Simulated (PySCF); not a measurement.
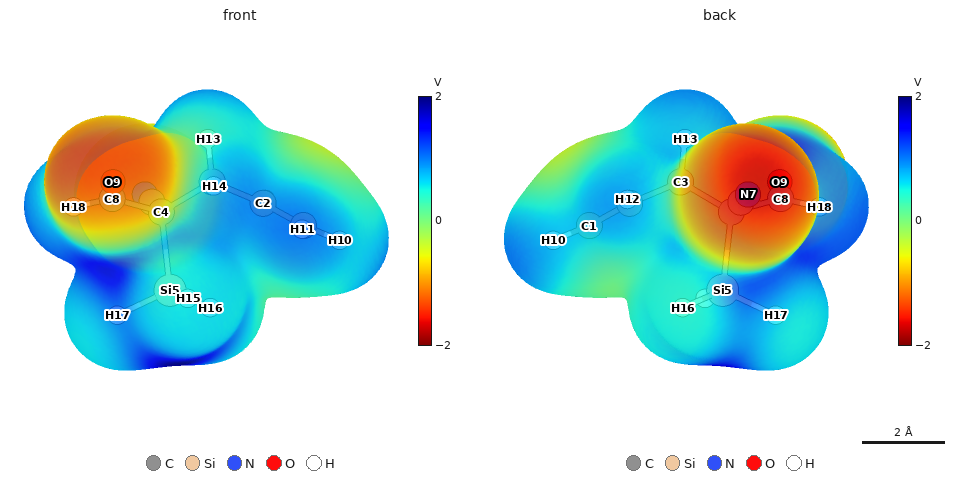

*C$_{6}$H$_{9}$NOSi (SMILES C=CC[C@]([SiH3])(C#N)C=O). The molecular electrostatic potential painted on the density surface at 0.002 e/bohr³, seen from the front and from behind; red is negative and blue positive.*

Geometry: GFN2-xTB.

The calculation used PBE0/pcSseg-1, SCF density, gas phase, non-relativistic (PySCF).

```xyz
18

C     2.5896    0.1586    0.5258
C     1.5605   -0.6502    0.3500
C     0.5763   -0.5244   -0.7668
C    -0.8533   -0.2758   -0.2541
Si   -0.8824    1.2409    0.9762
C    -1.3611   -1.4013    0.4647
N    -1.7575   -2.3043    1.0463
C    -1.7812    0.1187   -1.3515
O    -1.4425    0.6093   -2.3941
H     3.2806    0.0333    1.3415
H     2.7919    0.9731   -0.1504
H     1.3801   -1.4707    1.0333
H     0.5773   -1.4460   -1.3594
H     0.8463    0.3007   -1.4285
H    -0.1757    2.3171    0.2925
H    -0.2228    0.8037    2.2004
H    -2.2851    1.5678    1.2260
H    -2.8498   -0.0441   -1.1100
```

### Where is the surface potential most negative and most positive?

The most negative region (about −1.7 V) lies over N7, the most positive (about +1.9 V) over Si5. N7 is a likely acceptor of a hydrogen bond.

The PBE0/pcSseg-1 NMR shielding run behind this (18 atoms in its input) took 76 s of wall time on one thread of Arm Neoverse V1, with a peak memory of 0.89 GiB. The host was shared, so the time is rough.
